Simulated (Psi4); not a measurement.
**C2H6S2 (1,2-ethanedithiol) at PBE/cc-pVDZ**

Aim: the energy change on altering one bond length of C2H6S2 (1,2-ethanedithiol) at PBE/cc-pVDZ, from 2 runs. 

The calculation is run with Psi4 1.11.

### Step 1. The molecule

C2H6S2 has 10 atoms, charge 0, and is taken as a singlet. As SMILES, `SCCS`. The coordinates come from a PBE0-D4/def2-TZVP relaxation. This is one conformer, not always the lowest.

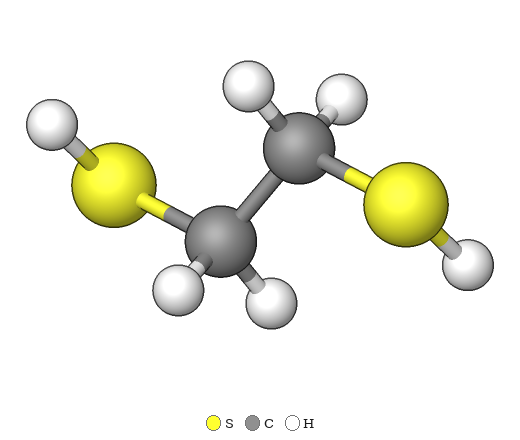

Viewed from a chosen angle; sulfur yellow, carbon grey, hydrogen white.

### Step 2. Energy and gradient at PBE/cc-pVDZ

Input file c2h6s2.xyz:

```xyz
10
C2H6S2
S      1.845640    -1.009210     0.713940
C      0.362480    -0.615570    -0.250950
C     -0.362480     0.615570     0.250950
S     -1.845640     1.009210    -0.713940
H      2.563000     0.065170     0.347500
H     -0.272900    -1.498880    -0.152200
H      0.615020    -0.517720    -1.307180
H     -0.615020     0.517720     1.307180
H      0.272900     1.498880     0.152200
H     -2.563000    -0.065170    -0.347500
```

Input file calc.py:

```python
import psi4

psi4.set_memory('2200 MB')
psi4.set_num_threads(1)
psi4.set_output_file('run.log', False)

with open('c2h6s2.xyz') as f:
    atoms = ''.join(f.readlines()[2:])
mol = psi4.geometry('0 1\n' + atoms + 'symmetry c1\nno_reorient\nno_com')

psi4.set_options({
    'basis': 'cc-pVDZ',
    'puream': True,
    'e_convergence': 1e-09,
    'd_convergence': 1e-08,
    'scf_type': 'pk',
    'dft_radial_points': 99,
    'dft_spherical_points': 590,
})

E, wfn = psi4.gradient("pbe", molecule=mol, return_wfn=True)
psi4.oeprop(wfn, "WIBERG_LOWDIN_INDICES", "MAYER_INDICES", "LOWDIN_CHARGES", title="PBE")
print('gradient / Eh bohr^-1')
print(E.np.round(6))
print(f'energy = {wfn.energy():.10f} Eh')
```

The run is started by

```bash
python calc.py
```

run.log:

```text
[...]
  Running in c1 symmetry.
[...]
  Nuclear repulsion =  202.750623496784669
[...]
  Multiplicity = 1
[...]
  Nalpha       = 25
  Nbeta        = 25
[...]
    Number of basis functions: 94
[...]
   @RKS iter   1:  -875.38317272838094    1.29382e-01   8.51487e-03 DIIS/ADIIS
[...]
   @RKS iter  11:  -875.74569732483019   -5.34328e-12   5.28558e-09 DIIS
[...]
    Orbital Energies [Eh]
    ---------------------
    Doubly Occupied:
       1A    -88.061887     2A    -88.061887     3A     -9.935220
       4A     -9.935147     5A     -7.674318     6A     -7.674296
       7A     -5.698124     8A     -5.698123     9A     -5.693926
      10A     -5.693925    11A     -5.685632    12A     -5.685632
      13A     -0.757437    14A     -0.693016    15A     -0.605206
      16A     -0.549698    17A     -0.442017    18A     -0.396451
      19A     -0.385740    20A     -0.359728    21A     -0.323432
      22A     -0.313686    23A     -0.283894    24A     -0.210027
      25A     -0.202695
[...]
  @RKS Final Energy:  -875.74569732483019
   => Energetics <=
    Nuclear Repulsion Energy =            202.7506234967846694
    One-Electron Energy =               -1609.5629771485751007
    Two-Electron Energy =                 595.0840896786511394
    DFT Exchange-Correlation Energy =     -64.0174333516907836
    Empirical Dispersion Energy =           0.0000000000000000
    VV10 Nonlocal Energy =                  0.0000000000000000
    Total Energy =                       -875.7456973248301892
[...]
 Multipole Moments:
 ------------------------------------------------------------------------------------
     Multipole            Electronic (a.u.)      Nuclear  (a.u.)        Total (a.u.)
 ------------------------------------------------------------------------------------
 L = 1.  Multiply by 2.5417464519 to convert [e a0] to [Debye]
 Dipole X            :          0.0000000            0.0000000            0.0000000
 Dipole Y            :         -0.0000000           -0.0000000           -0.0000000
 Dipole Z            :          0.0000000            0.0000000            0.0000000
 Magnitude           :                                                    0.0000000
[...]
  -Total Gradient:
     Atom            X                  Y                   Z
    ------   -----------------  -----------------  -----------------
       1       -0.003649531268     0.013998478651    -0.010423513401
       2        0.000313149657    -0.004597783339    -0.001767336556
       3       -0.000313149657     0.004597783339     0.001767336556
       4        0.003649531268    -0.013998478652     0.010423513401
       5       -0.006607644603    -0.010252308832     0.003655138336
       6        0.006199937602     0.009294391403    -0.000904662397
       7       -0.002108042973    -0.000809996649     0.011532035513
       8        0.002108042973     0.000809996649    -0.011532035513
       9       -0.006199937602    -0.009294391403     0.000904662397
      10        0.006607644603     0.010252308832    -0.003655138336
[...]
```

Standard output:

```text
gradient / Eh bohr^-1
[[-0.00365   0.013998 -0.010424]
 [ 0.000313 -0.004598 -0.001767]
 [-0.000313  0.004598  0.001767]
 [ 0.00365  -0.013998  0.010424]
 [-0.006608 -0.010252  0.003655]
 [ 0.0062    0.009294 -0.000905]
 [-0.002108 -0.00081   0.011532]
 [ 0.002108  0.00081  -0.011532]
 [-0.0062   -0.009294  0.000905]
 [ 0.006608  0.010252 -0.003655]]
energy = -875.7456973248 Eh
```

It took 56 s on 1 thread of AMD EPYC 7B13 (Zen 3), shared host; peak memory 1.2 GiB.

### Step 3. The distorted shape at the same level

Input file input.in:

```
memory 2.2 GB

molecule {
  S      1.630417    -1.331547     0.823880
  C      0.147257    -0.937907    -0.141010
  C     -0.577703     0.293233     0.360890
  S     -2.060863     0.686873    -0.604000
  H      2.563000     0.065170     0.347500
  H     -0.488123    -1.821217    -0.042260
  H      0.399797    -0.840057    -1.197240
  H     -0.830243     0.195383     1.417120
  H      0.057677     1.176543     0.262140
  H     -2.778223    -0.387507    -0.237560
  symmetry c1
}

set puream true
set e_convergence 1e-09
set d_convergence 1e-08
set scf_type pk
set dft_radial_points 99
set dft_spherical_points 590

result, w = gradient("pbe/cc-pVDZ", return_wfn=True)
oeprop(w, "QUADRUPOLE", "WIBERG_LOWDIN_INDICES", "MAYER_INDICES")
print_variables()
```

The run is started by

```bash
psi4 -n 1 input.in input.out
```

input.out:

```text
[...]
  Running in c1 symmetry.
[...]
  Nuclear repulsion =  201.002992186767017
[...]
  Multiplicity = 1
[...]
  Nalpha       = 25
  Nbeta        = 25
[...]
    Number of basis functions: 94
[...]
   @RKS iter   1:  -875.32219908528498    6.29075e-02   8.74454e-03 DIIS/ADIIS
[...]
   @RKS iter  13:  -875.71141861366971   -5.79803e-12   8.78644e-09 DIIS
[...]
  @RKS Final Energy:  -875.71141861366971
   => Energetics <=
    Nuclear Repulsion Energy =            201.0029921867670168
    One-Electron Energy =               -1606.0096211929958372
    Two-Electron Energy =                 593.2197987422719052
    DFT Exchange-Correlation Energy =     -63.9245883497126997
    Empirical Dispersion Energy =           0.0000000000000000
    VV10 Nonlocal Energy =                  0.0000000000000000
    Total Energy =                       -875.7114186136697072
[...]
  -Total Gradient:
     Atom            X                  Y                   Z
    ------   -----------------  -----------------  -----------------
       1       -0.045718046466    -0.051920423488     0.013766212438
       2       -0.002795653054    -0.007664777891    -0.002252590742
       3        0.000541519622     0.004825414123     0.001770144814
       4        0.003726699569    -0.013938213154     0.010452636960
       5        0.037848841212     0.056135099084    -0.019278066258
       6        0.006068418003     0.010793241937    -0.001774285204
       7       -0.001826594029    -0.000277748836     0.011487593641
       8        0.002079173073     0.000751504159    -0.011525095813
       9       -0.006641964792    -0.008909939450     0.001005539644
      10        0.006718384645     0.010205766582    -0.003650764361
[...]
 Multipole Moments:
 ------------------------------------------------------------------------------------
     Multipole            Electronic (a.u.)      Nuclear  (a.u.)        Total (a.u.)
 ------------------------------------------------------------------------------------
 L = 1.  Multiply by 2.5417464519 to convert [e a0] to [Debye]
 Dipole X            :         -0.2627984            0.1886626           -0.0741358
 Dipole Y            :         -0.3479241            0.2825578           -0.0653664
 Dipole Z            :          0.1052246           -0.0963724            0.0088522
 Magnitude           :                                                    0.0992333
 L = 2.  Multiply by 1.3450342976 to convert [e a0^2] to [Debye ang]
 Quadrupole XX       :       -479.4810237          449.1446020          -30.3364217
 Quadrupole XY       :        222.1297811         -217.3286267            4.8011544
[...]
```

It took 58 s on 1 thread of AMD EPYC 7B13 (Zen 3), shared host; peak memory 1.1 GiB.

### Step 4. What came out

At PBE/cc-pVDZ:

| quantity | value |
| --- | --- |
| first shape: total energy | -875.74570 Eh |
| first shape: dipole moment | 0.00 D |
| first shape: HOMO energy | -5.52 eV |
| first shape: LUMO energy | -0.26 eV |
| first shape: HOMO–LUMO gap | 5.25 eV |
| first shape: largest force on an atom | 0.917 eV/Å |
| distorted shape: total energy | -875.71142 Eh |
| distorted shape: dipole moment | 0.25 D |
| distorted shape: HOMO energy | -5.51 eV |
| distorted shape: LUMO energy | -2.35 eV |
| distorted shape: HOMO–LUMO gap | 3.15 eV |
| distorted shape: largest force on an atom | 3.627 eV/Å |
| energy change with the S1–H5 bond stretched from 1.343 to 1.746 Å | 0.933 eV |

With the S1–H5 bond stretched from 1.343 to 1.746 Å the energy rises by 0.93 eV (90.0 kJ/mol). The first shape isn't relaxed at this level, so the change isn't measured from a minimum. The largest force (first shape) is 0.92 eV/Å: the shape isn't a stationary point for this species at this level.
